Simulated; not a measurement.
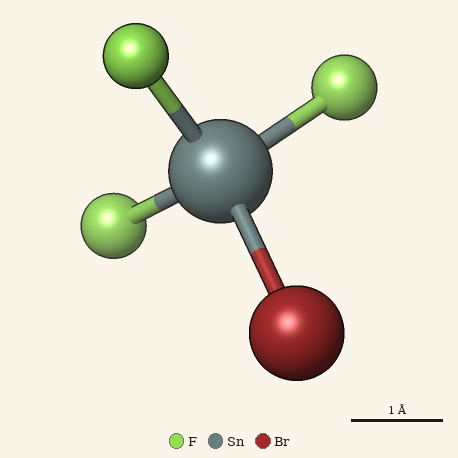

The structure as it stands in the input.

The calculation was set up as follows.

```yaml
crystal:
  periodic: [false, false, false]
  atoms:
    - {symbol: F, position_ang: [-0.940364, -0.486159, 1.573639]}
    - {symbol: Sn, position_ang: [0.012695, -0.066265, 0.003603]}
    - {symbol: F, position_ang: [1.784710, -0.642587, 0.281828]}
    - {symbol: F, position_ang: [-0.696621, -1.153891, -1.361511]}
    - {symbol: Br, position_ang: [-0.110620, 2.275202, -0.539057]}
basis:
  gaussian: {orbitals: def2-SVP}
hamiltonian: {xc: {name: PBE}, dispersion: d3bjatm}
md: {timestep: 0.5 fs, n_steps: 50, ensemble: nve, temperature: 700, initial_velocities: maxwell_boltzmann, seed: 905}
```

It was started with:

```sh
dft run in.yaml --threads 4 --pin off --events-out ev --progress --plain --max-ram 10444MiB
```

What the program printed (its end):

```
mean field -83998.04209473 eV, -3086.8711110635 hartree, gradient 4.3e-5 eV, S^2 0.000000; 1 other end points of the search recorded, 0 dependent functions left out
the calculation of the forces begins
reference -83998.04213324 eV, -3086.8711124785 hartree; 42, 42 occupied and 58, 58 virtual orbitals, 1080 factors
md step    50: t =    25.00 fs  T =   486.1 K  F+E_penalty+E_count = -83998.13793410 eV  E_kin = 0.188493 eV  conserved = -83997.94944094 eV  (28 SCF iters)
Total energy: -83998.13797260 eV, -3086.8746345102 hartree
Atom 0 at    -0.917958    -0.402799     1.731779 Å, force     0.449266    -0.012327    -1.253114 eV/Å
Atom 1 at    -0.024906    -0.119397    -0.033139 Å, force     0.524209    -0.260351     0.788839 eV/Å
Atom 2 at     1.902950    -0.466713     0.362523 Å, force    -1.265061    -0.042490    -0.373469 eV/Å
Atom 3 at    -0.738980    -1.288786    -1.474183 Å, force     0.424047     0.635352     0.922215 eV/Å
Atom 4 at    -0.078128     2.324575    -0.514468 Å, force    -0.132461    -0.320184    -0.084470 eV/Å
Dipole moment:    -0.113233     0.241772    -0.191631 e Å
```

The calculation finished and met its thresholds.

The calculation behind this (5 atoms in its input) took 45 s (wall time) on 4 threads of Arm Neoverse V1. The host was shared with other jobs. The program was a development build.
